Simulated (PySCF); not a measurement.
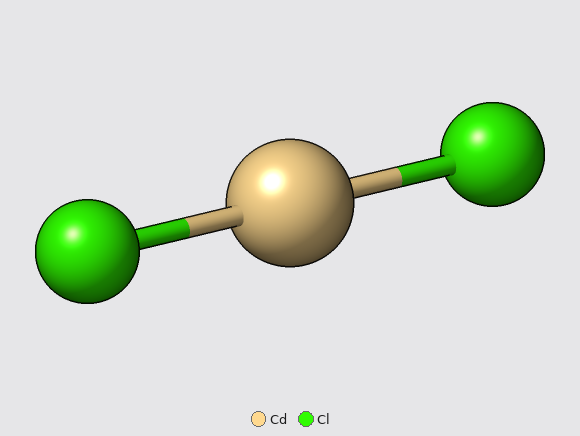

Ball-and-stick drawing of a structure. Every bond is drawn as one stick, whatever its order.

Description:

Formula CdCl2. This geometry has D∞h symmetry. All atoms lie on one line. Coordination: 1 Cd linear.

More results for the same structure follow; atom numbers are the same in all pictures, views and colours differ. The geometry was computed by an optimisation with PBE0/def2-TZVP with core potentials.

## Electronic properties

Method: RKS-based PBE0, Cd def2-TZVP with ECP28, Cl def2-TZVP; scalar-relativistic core potentials; density fitting (PySCF 2.14.0).

Predict the main results.

- HOMO energy (Kohn–Sham orbital): −8.90 eV
- LUMO energy (Kohn–Sham orbital): −2.19 eV
- HOMO–LUMO gap: 6.70 eV
- mean static polarisability: 49.1 bohr³
- ideal-gas entropy at 298 K (rigid rotor, harmonic): 286.5 J/(mol K)
- harmonic zero-point energy: 5.5 kJ/mol

## Thermal motion

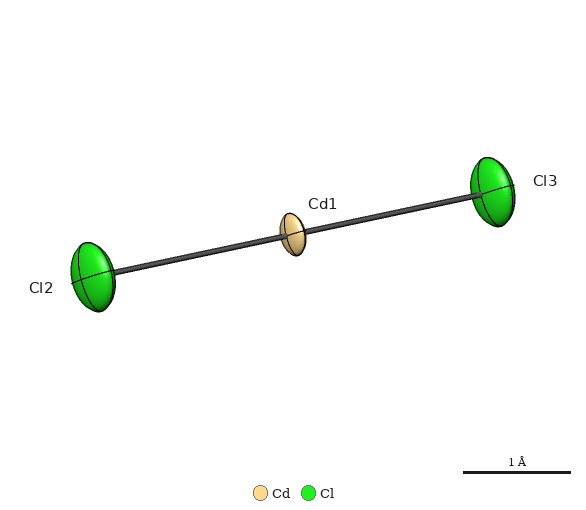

Displacement ellipsoids at the 50 % level, enlarged 2 times, from the internal vibrations of the free molecule (harmonic, no overall translation or rotation; no half-axis is drawn under 0.075 Å). Vibrations computed with RKS-based PBE0, Cd def2-TZVP with ECP28, Cl def2-TZVP; scalar-relativistic core potentials; density fitting (PySCF 2.14.0). Temperature: 400 K.

Question: Which atom has the largest mean-square displacement?

Answer: Cl2, Cl3, with U_eq = 0.0082 Å².

Give the displacement parameters, one line for each set of equivalent atoms.

```csv
atom,U_eq (Å²),rms amplitudes (Å)
Cd1,0.0029,"0.014, 0.065, 0.065"
"Cl2, Cl3",0.0082,"0.044, 0.106, 0.106"
```

## Vibrations

Harmonic vibrations computed with RKS-based PBE0, Cd def2-TZVP with ECP28, Cl def2-TZVP; scalar-relativistic core potentials; density fitting (PySCF 2.14.0) at a stationary point of the same level.

Question: How many vibrational modes are there, and where do they lie?

Answer: 4 modes: 86, 86, 332, 423 cm⁻¹.

The PySCF run behind this (3 atoms in its input) needed 9.1 s (wall time) on 4 threads (processor not recorded).
